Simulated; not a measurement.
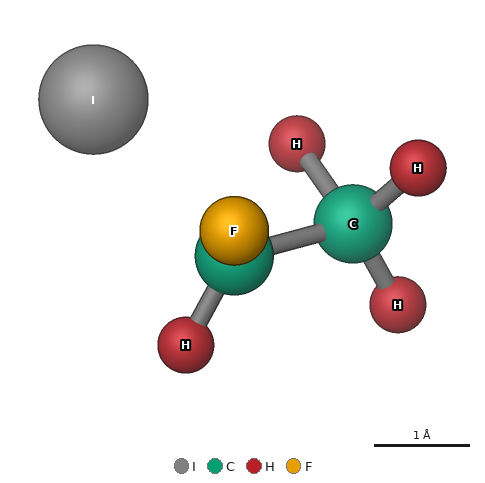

Starting structure of C₂H₄FI. A ball-and-stick model, seen from a free direction.

The reaction that was planned forms I1–H8 and breaks I1–C2, C5–H8 (atoms numbered from 1 in input order).

Computed with an electronic-structure code, RKS PBE0-D4/def2-SVP.

Input
```yaml
crystal:
  periodic: [false, false, false]
  atoms:
    - {symbol: I, position_ang: [-2.412000, 0.018900, 0.036700]}
    - {symbol: C, position_ang: [-0.041200, -0.693900, -0.276700]}
    - {symbol: H, position_ang: [-0.022700, -0.956500, -1.331600]}
    - {symbol: F, position_ang: [0.182400, -1.766200, 0.472500]}
    - {symbol: C, position_ang: [0.588100, 0.581400, 0.181000]}
    - {symbol: H, position_ang: [1.282300, 1.004700, -0.529100]}
    - {symbol: H, position_ang: [1.003700, 0.500400, 1.175200]}
    - {symbol: H, position_ang: [-0.580600, 1.311200, 0.272000]}
basis:
  gaussian: {orbitals: def2-SVP}
hamiltonian: {xc: pbe0, dispersion: d4}
relax: {f_tol: 0.08, max_steps: 120, escape_saddle: false, constraints: [{distance: [0, 7]}, {distance: [0, 1]}, {distance: [4, 7]}]}
```

> Where does the constrained relaxation end?

The optimiser took 7 steps. H8 moves most after the best rigid fit: 0.22 Å. Largest moves by element: H 0.22 Å, I 0.15 Å, F 0.15 Å, C 0.01 Å. Some distances before and after: C5–H6 1.080 → 1.100 Å, C2–F4 1.327 → 1.317 Å, C2–H3 1.087 → 1.097 Å, C2–C5 1.494 → 1.486 Å. Among the angles between lasting bonds that change: H6–C5–H8 112.4° → 116.4°, C2–C5–H8 96.6° → 94.6°.

Final geometry:

```xyz
8

I    -2.3916   -0.0086    0.1862
C    -0.0348   -0.6931   -0.2651
H    -0.1462   -0.8730   -1.3418
F     0.2958   -1.7923    0.3800
C     0.5862    0.5823    0.1791
H     1.4361    0.9016   -0.4416
H     0.8296    0.5641    1.2479
H    -0.5751    1.3190    0.0554
```

After the run, drawn alike:

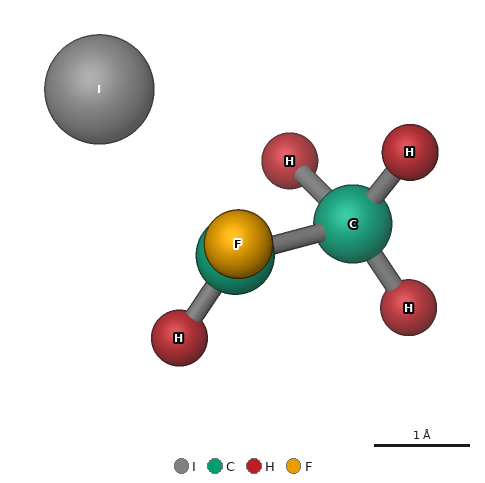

Time and hardware: the PBE0-D4/def2-SVP run behind this (8 atoms in its input) took 9.5 s of wall time on 4 threads (processor not recorded). The program was a development build.
